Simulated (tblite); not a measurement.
**Geometry relaxation, with input and output: C3H9F3OSi2 (part 1 of 4)**

The run: geometry relaxation of C3H9F3OSi2, SMILES C[SiH](C)O[SiH2]C(F)(F)F. Method and program: GFN2-xTB geometry optimisation, gas phase (tblite 0.8.0).

It belongs to a series of runs on one base structure; here: constitutional isomer.

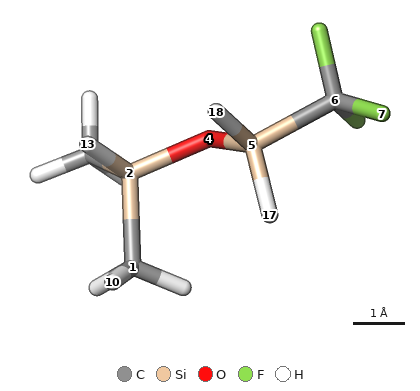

Figure 1. The structure as given in the input (stick view, seen at a tilt; atoms are numbered from 1 in the order of the input). Bond lengths as drawn: C–F 1.37 to 1.40 Å, C–H 1.09 to 1.13 Å, C–Si 1.87 to 1.88 Å, H–Si 1.46 to 1.48 Å and O–Si 1.71 Å.

The input:
```
{"job": {"kind": "relax", "xc": "GFN2-xTB", "basis": "xTB"}, "charge": 0, "multiplicity": 1}
C     -1.855100    -0.843700    -1.331100
Si    -1.098400    -0.038600     0.174700
C     -2.108400     1.469300     0.606600
O      0.477700     0.534800    -0.151000
Si     1.602600    -0.710200    -0.462800
C      3.254800     0.147800    -0.692600
F      4.203600    -0.673300    -1.244700
F      3.635600     0.580400     0.581800
F      2.994200     1.260700    -1.474400
H     -1.988300    -1.937100    -1.177700
H     -2.884800    -0.387600    -1.412600
H     -1.315300    -0.596100    -2.246200
H     -1.137800    -1.020500     1.282800
H     -3.148900     1.175200     0.838700
H     -2.040400     2.160200    -0.265100
H     -1.645500     1.966200     1.480300
H      1.339000    -1.420200    -1.712100
H      1.706600    -1.660900     0.664200
```

The first line tells a small driver script what to run in tblite; the rest is the geometry in Å.

Machine: 1 CPU thread, shared host.

Launched with:
```bash
OMP_NUM_THREADS=1 python <driver script> task.json out
```

Output:
```
step      E/eV     max force
  0    -892.68067    2.887
  1    -893.04560    1.675
  2    -893.24866    1.872
  3    -893.32651    0.762
  4    -893.38010    0.494
  5    -893.40886    0.590
  6    -893.45918    0.584
  7    -893.48106    0.383
  8    -893.49324    0.240
  9    -893.50095    0.240
 10    -893.51031    0.230
 11    -893.51868    0.227
 12    -893.52608    0.224
 13    -893.53409    0.276
 14    -893.54332    0.298
 15    -893.55143    0.219
 16    -893.55675    0.170
 17    -893.56024    0.144
 18    -893.56348    0.197
 19    -893.56703    0.170
 20    -893.57086    0.165
 21    -893.57509    0.152
 22    -893.57993    0.163
 23    -893.58485    0.165
 24    -893.58889    0.134
 25    -893.59187    0.131
 26    -893.59455    0.135
 27    -893.59753    0.145
 28    -893.60072    0.139
 29    -893.60390    0.123
 30    -893.60728    0.147
 31    -893.61142    0.218
 32    -893.61634    0.239
 33    -893.62090    0.156
 34    -893.62412    0.138
 35    -893.62686    0.124
 36    -893.63096    0.216
 37    -893.63781    0.318
 38    -893.64654    0.357
 39    -893.65373    0.259
 40    -893.65881    0.137
 41    -893.66134    0.222
 42    -893.66413    0.214
 43    -893.66743    0.150
 44    -893.67389    0.110
 45    -893.67529    0.118
 46    -893.67970    0.139
 47    -893.68268    0.129
 48    -893.68621    0.149
 49    -893.68898    0.160
 50    -893.69213    0.134
 51    -893.69538    0.164
 52    -893.69895    0.150
 53    -893.70194    0.173
 54    -893.70475    0.102
 55    -893.70653    0.112
 56    -893.70999    0.163
 57    -893.71396    0.174
 58    -893.71807    0.177
 59    -893.71932    0.176
 60    -893.71630    0.307
 61    -893.72340    0.080
 62    -893.72431    0.066
 63    -893.72612    0.111
 64    -893.72699    0.084
 65    -893.72842    0.059
 66    -893.72923    0.067
 67    -893.73001    0.070
 68    -893.73048    0.060
 69    -893.73107    0.047
 70    -893.73159    0.060
 71    -893.73218    0.078
 72    -893.73287    0.076
 73    -893.73353    0.062
 74    -893.73408    0.060
 75    -893.73453    0.048
 76    -893.73490    0.042
 77    -893.73523    0.029
 78    -893.73547    0.033
 79    -893.73578    0.034
 80    -893.73606    0.040
 81    -893.73642    0.043
 82    -893.73691    0.048
 83    -893.73753    0.049
 84    -893.73817    0.051
 85    -893.73885    0.054
 86    -893.73963    0.072
 87    -893.74053    0.063
 88    -893.74141    0.068
 89    -893.74223    0.063
 90    -893.74311    0.071
 91    -893.74417    0.098
 92    -893.74525    0.088
 93    -893.74606    0.052
 94    -893.74656    0.049
 95    -893.74698    0.054
 96    -893.74745    0.050
 97    -893.74804    0.047
 98    -893.74832    0.037
 99    -893.74856    0.037
100    -893.74887    0.038
101    -893.74914    0.042
102    -893.74945    0.042
103    -893.74971    0.034
104    -893.75000    0.032
105    -893.75028    0.030
106    -893.75050    0.029
107    -893.75065    0.025
108    -893.75081    0.031
109    -893.75106    0.038
110    -893.75138    0.044
111    -893.75162    0.055
112    -893.75174    0.021
113    -893.75187    0.027
114    -893.75204    0.031
115    -893.75222    0.031
116    -893.75243    0.021
117    -893.75256    0.027
118    -893.75265    0.025
119    -893.75272    0.019
120    -893.75281    0.016
121    -893.75286    0.011
122    -893.75288    0.010
123    -893.75290    0.012
124    -893.75293    0.012
125    -893.75296    0.010
126    -893.75298    0.010
```

Trajectory as extended XYZ (Å, eV, eV/Å), 45 of the 127 frames kept, from step=0 to step=126:
```
18
Properties=species:S:1:pos:R:3:forces:R:3 step=0 energy=-892.68067
C    -1.8551   -0.8437   -1.3311   -1.2910  -0.0930  -0.1940
Si   -1.0984   -0.0386    0.1747    0.7500   0.1070   0.4650
C    -2.1084    1.4693    0.6066    0.2000   0.7250   0.1090
O     0.4777    0.5348   -0.1510    0.7490  -2.7830  -0.1710
Si    1.6026   -0.7102   -0.4628   -2.3460   0.5830   0.6250
C     3.2548    0.1478   -0.6926   -0.3130   0.6680   0.5430
F     4.2036   -0.6733   -1.2447   -0.4970   1.5270   0.6080
F     3.6356    0.5804    0.5818    0.4710  -0.2260  -1.8150
F     2.9942    1.2607   -1.4744    1.3640  -0.9930   0.6730
H    -1.9883   -1.9371   -1.1777    0.1910   0.8480  -0.5050
H    -2.8848   -0.3876   -1.4126    0.9720  -0.7160  -0.1930
H    -1.3153   -0.5961   -2.2462   -0.1880  -0.4020   0.1480
H    -1.1378   -1.0205    1.2828    0.3010   0.1830  -0.1490
H    -3.1489    1.1752    0.8387    0.6880   0.4960  -0.2260
H    -2.0404    2.1602   -0.2651   -0.4440  -0.3050   0.8240
H    -1.6455    1.9662    1.4803   -0.5670  -0.0740  -0.4970
H     1.3390   -1.4202   -1.7121   -0.0680   0.0990   0.0160
H     1.7066   -1.6609    0.6642    0.0260   0.3540  -0.2610
18
Properties=species:S:1:pos:R:3:forces:R:3 step=3 energy=-893.32651
C    -1.8804   -0.8378   -1.3301    0.3190   0.1460   0.1540
Si   -1.0857   -0.0375    0.1885   -0.4890  -0.1370  -0.0070
C    -2.0914    1.4850    0.6096    0.1990  -0.1260   0.0130
O     0.4793    0.4245   -0.1478   -0.4500  -0.1820   0.2010
Si    1.5387   -0.7218   -0.4506    0.3960  -0.6110  -0.2250
C     3.2090    0.1559   -0.6682   -0.1780  -0.0050  -0.0380
F     4.1830   -0.5998   -1.2162   -0.0610   0.0780   0.0450
F     3.6739    0.5812    0.5121    0.3840   0.2460   0.2110
F     3.0670    1.2325   -1.4536    0.3060   0.3020  -0.1670
H    -1.9811   -1.9063   -1.2049    0.0190  -0.1280  -0.1750
H    -2.8640   -0.4158   -1.4277   -0.3900  -0.0300  -0.2150
H    -1.3281   -0.6196   -2.2372   -0.0140  -0.1320  -0.0610
H    -1.1173   -1.0116    1.2778    0.2440  -0.0060   0.0890
H    -3.1154    1.2014    0.8271    0.0540   0.1200  -0.0350
H    -2.0654    2.1582   -0.2329   -0.1750   0.3190  -0.0550
H    -1.6706    1.9751    1.4688   -0.0410   0.3470   0.2530
H     1.3329   -1.4136   -1.7087   -0.1430  -0.0800  -0.1720
H     1.7066   -1.6437    0.6530    0.0200  -0.1220   0.1820
18
Properties=species:S:1:pos:R:3:forces:R:3 step=6 energy=-893.45918
C    -1.8845   -0.8313   -1.3308   -0.4160  -0.2090  -0.2830
Si   -1.1331   -0.0556    0.2021    0.0730   0.0560   0.0810
C    -2.0707    1.5042    0.6176   -0.2080   0.3470   0.0730
O     0.4415    0.3394   -0.1260    0.3340  -0.4700  -0.0940
Si    1.5509   -0.7804   -0.4647   -0.1090   0.3760   0.1380
C     3.1994    0.1840   -0.6597    0.3700   0.2590   0.0130
F     4.1682   -0.5788   -1.2049    0.0020  -0.2470  -0.0650
F     3.7251    0.6114    0.5092   -0.1650   0.0630  -0.0540
F     3.1247    1.2612   -1.4637   -0.0980   0.0660   0.0960
H    -1.9744   -1.9080   -1.2368   -0.0180  -0.0770  -0.0060
H    -2.8917   -0.4377   -1.4624    0.0550  -0.1210  -0.1270
H    -1.3301   -0.6406   -2.2426    0.0600   0.1150   0.0070
H    -1.0783   -1.0143    1.2945   -0.0070  -0.1140   0.1820
H    -3.0986    1.2262    0.8209   -0.0860   0.0590   0.0940
H    -2.0938    2.1957   -0.2217    0.0920   0.0570   0.0830
H    -1.6862    2.0210    1.4908    0.0090   0.0530  -0.0630
H     1.3102   -1.4288   -1.7410    0.0060  -0.0830  -0.0750
H     1.7127   -1.6615    0.6782    0.1050  -0.1290  -0.0020
18
Properties=species:S:1:pos:R:3:forces:R:3 step=9 energy=-893.50095
C    -1.9071   -0.8427   -1.3466    0.0610  -0.0050   0.0890
Si   -1.1529   -0.0601    0.2103   -0.0450  -0.0070  -0.0320
C    -2.0773    1.5309    0.6256   -0.0170  -0.0950  -0.0100
O     0.4380    0.2832   -0.1209   -0.1130   0.0380   0.0080
Si    1.5681   -0.7894   -0.4662    0.1810  -0.1040  -0.0310
C     3.2183    0.2065   -0.6586   -0.1100  -0.1380  -0.0340
F     4.1644   -0.5916   -1.2064    0.0340   0.0540   0.0150
F     3.7343    0.6324    0.5098   -0.0120   0.0440  -0.0510
F     3.1389    1.2829   -1.4618    0.0190  -0.0150   0.0630
H    -1.9754   -1.9204   -1.2501   -0.0580  -0.0630  -0.0270
H    -2.9083   -0.4550   -1.4905   -0.0910  -0.0830  -0.1360
H    -1.3270   -0.6377   -2.2433   -0.0360   0.0740   0.0800
H    -1.0653   -1.0227    1.3153   -0.1110   0.0610  -0.0130
H    -3.1031    1.2429    0.8287   -0.0850   0.1290   0.0940
H    -2.0958    2.2201   -0.2134    0.0740   0.0550   0.0360
H    -1.6897    2.0468    1.4971    0.0180   0.0230  -0.0400
H     1.3047   -1.4400   -1.7545    0.1400   0.0440   0.1750
H     1.7265   -1.6797    0.6843    0.1510  -0.0110  -0.1860
18
Properties=species:S:1:pos:R:3:forces:R:3 step=11 energy=-893.51868
C    -1.9189   -0.8518   -1.3492    0.0830   0.0650   0.1180
Si   -1.1622   -0.0608    0.2116   -0.1720  -0.0870  -0.0130
C    -2.0861    1.5383    0.6291    0.0840  -0.1140  -0.0180
O     0.4349    0.2556   -0.1213   -0.1630   0.1550   0.0330
Si    1.5866   -0.7918   -0.4657   -0.0260  -0.1160  -0.0190
C     3.2231    0.2067   -0.6613   -0.0830  -0.0320   0.0020
F     4.1666   -0.5957   -1.2067    0.0610   0.1240   0.0180
F     3.7320    0.6448    0.5032    0.0820  -0.0320   0.0810
F     3.1432    1.2896   -1.4525    0.0150  -0.0180  -0.1090
H    -1.9821   -1.9327   -1.2576   -0.0120   0.0340  -0.0470
H    -2.9213   -0.4724   -1.5167   -0.0440  -0.0760  -0.0410
H    -1.3281   -0.6264   -2.2351   -0.0370  -0.0160   0.0780
H    -1.0731   -1.0218    1.3251   -0.1260   0.1170  -0.0800
H    -3.1153    1.2634    0.8433    0.0020   0.1380   0.0170
H    -2.0868    2.2348   -0.2047   -0.0100  -0.0040   0.0000
H    -1.6888    2.0586    1.4933    0.0330  -0.0230   0.0220
H     1.3177   -1.4415   -1.7431    0.1300  -0.0290  -0.0010
H     1.7497   -1.6904    0.6673    0.1820  -0.0870  -0.0410
18
Properties=species:S:1:pos:R:3:forces:R:3 step=14 energy=-893.54332
C    -1.9349   -0.8593   -1.3437   -0.1700  -0.0490  -0.1480
Si   -1.1955   -0.0701    0.2133   -0.0020   0.0770   0.0110
C    -2.0895    1.5423    0.6335   -0.0260   0.1740   0.0400
O     0.4132    0.2248   -0.1186    0.0360  -0.0780  -0.0080
Si    1.5961   -0.8009   -0.4620   -0.2270   0.1710   0.0890
C     3.2238    0.2104   -0.6617    0.1170   0.1570   0.0540
F     4.1772   -0.5816   -1.2035    0.0080   0.0330   0.0080
F     3.7397    0.6559    0.5015   -0.0140  -0.0710   0.0450
F     3.1521    1.2939   -1.4549   -0.0720  -0.0370  -0.0930
H    -1.9909   -1.9428   -1.2754    0.0710   0.0300   0.0140
H    -2.9426   -0.5097   -1.5576    0.0220   0.0080   0.1160
H    -1.3328   -0.6137   -2.2131    0.0630  -0.0320  -0.0300
H    -1.1033   -1.0065    1.3314   -0.1300  -0.0440   0.0770
H    -3.1285    1.3140    0.8644    0.0710   0.0450  -0.0580
H    -2.0767    2.2520   -0.1912   -0.0270  -0.0900  -0.0520
H    -1.6819    2.0694    1.4907    0.1010  -0.1150   0.0510
H     1.3546   -1.4510   -1.7339    0.0550  -0.0920  -0.1870
H     1.8112   -1.7205    0.6398    0.1230  -0.0870   0.0730
18
Properties=species:S:1:pos:R:3:forces:R:3 step=17 energy=-893.56024
C    -1.9537   -0.8661   -1.3502    0.0470   0.0140  -0.0160
Si   -1.2236   -0.0707    0.2139    0.0010   0.0020   0.0070
C    -2.0913    1.5569    0.6392    0.0310   0.0270  -0.0080
O     0.3939    0.2059   -0.1152   -0.0050  -0.1010   0.0240
Si    1.5909   -0.8004   -0.4556    0.1100  -0.0700  -0.0600
C     3.2289    0.2218   -0.6582   -0.0750  -0.0440  -0.0020
F     4.1862   -0.5673   -1.2002   -0.0400   0.0020   0.0230
F     3.7444    0.6578    0.5082   -0.0350   0.0570  -0.0330
F     3.1493    1.2944   -1.4670   -0.0320   0.0100   0.0610
H    -1.9894   -1.9489   -1.2854    0.0560  -0.0260   0.0280
H    -2.9606   -0.5322   -1.5729   -0.0530   0.0570   0.0720
H    -1.3307   -0.6086   -2.2015   -0.0050  -0.0290  -0.0780
H    -1.1428   -0.9987    1.3422   -0.1200  -0.0320   0.0410
H    -3.1322    1.3544    0.8734   -0.0010  -0.0030  -0.0180
H    -2.0717    2.2560   -0.1908    0.0100   0.0220  -0.0640
H    -1.6631    2.0641    1.4965    0.0970  -0.0370   0.0380
H     1.3890   -1.4644   -1.7422    0.0250   0.0500   0.0320
H     1.8678   -1.7475    0.6245   -0.0110   0.0970  -0.0480
18
Properties=species:S:1:pos:R:3:forces:R:3 step=20 energy=-893.57086
C    -1.9606   -0.8684   -1.3586    0.0820   0.0380   0.1000
Si   -1.2385   -0.0712    0.2159   -0.0220  -0.1140  -0.0070
C    -2.0869    1.5718    0.6409    0.0760  -0.1350  -0.0560
O     0.3850    0.1733   -0.1092   -0.0230  -0.0400   0.0480
Si    1.5991   -0.8069   -0.4598    0.0270  -0.0630  -0.0360
C     3.2235    0.2262   -0.6552   -0.0100   0.0070  -0.0140
F     4.1842   -0.5594   -1.1945   -0.0070  -0.0270  -0.0080
F     3.7398    0.6680    0.5072   -0.0360   0.0650   0.0320
F     3.1402    1.2964   -1.4648   -0.0390   0.0580   0.0100
H    -1.9779   -1.9537   -1.2863   -0.0120   0.0630  -0.0010
H    -2.9752   -0.5362   -1.5667    0.0940  -0.0360   0.0120
H    -1.3315   -0.6115   -2.2090   -0.1210  -0.0080  -0.0120
H    -1.1884   -0.9998    1.3556   -0.0980   0.0540  -0.0690
H    -3.1311    1.3776    0.8744    0.0590   0.0280   0.0240
H    -2.0668    2.2607   -0.1999    0.0600   0.0490   0.0750
H    -1.6355    2.0533    1.5045   -0.0160   0.0300  -0.1020
H     1.4127   -1.4655   -1.7470    0.0000   0.0200  -0.0390
H     1.8992   -1.7482    0.6112   -0.0120   0.0100   0.0430
18
Properties=species:S:1:pos:R:3:forces:R:3 step=23 energy=-893.58485
C    -1.9635   -0.8693   -1.3585   -0.0820  -0.0760  -0.0750
Si   -1.2640   -0.0878    0.2182    0.1030   0.0580  -0.0060
C    -2.0691    1.5764    0.6354   -0.0080   0.0340  -0.0120
O     0.3677    0.1077   -0.0913    0.0780  -0.0360   0.0400
Si    1.6124   -0.8262   -0.4687   -0.1260   0.0660   0.0830
C     3.2141    0.2374   -0.6517    0.0620   0.1120   0.0160
F     4.1799   -0.5472   -1.1859    0.0040   0.0450  -0.0090
F     3.7272    0.6951    0.5077   -0.0550  -0.0130   0.0210
F     3.1228    1.3086   -1.4596   -0.0290   0.0150  -0.0510
H    -1.9636   -1.9529   -1.2897   -0.0460  -0.0390   0.0130
H    -2.9836   -0.5532   -1.5599    0.0450  -0.0380   0.0020
H    -1.3532   -0.6146   -2.2206   -0.0360   0.0800  -0.0070
H    -1.2775   -0.9936    1.3678   -0.0490  -0.0490   0.0200
H    -3.1183    1.4226    0.8819    0.0890  -0.0350   0.0220
H    -2.0467    2.2769   -0.1978    0.1190  -0.0230   0.0740
H    -1.5960    2.0434    1.4971   -0.0210   0.0290  -0.1200
H     1.4514   -1.4655   -1.7626   -0.0340  -0.0320  -0.1280
H     1.9512   -1.7517    0.5968   -0.0130  -0.0970   0.1160
```

Run time: the GFN2-xTB geometry optimisation behind this (18 atoms in its input) took 0.9 s of wall time on one thread of Arm Neoverse V2, with a peak memory of 0.18 GiB. The machine was shared with other jobs.
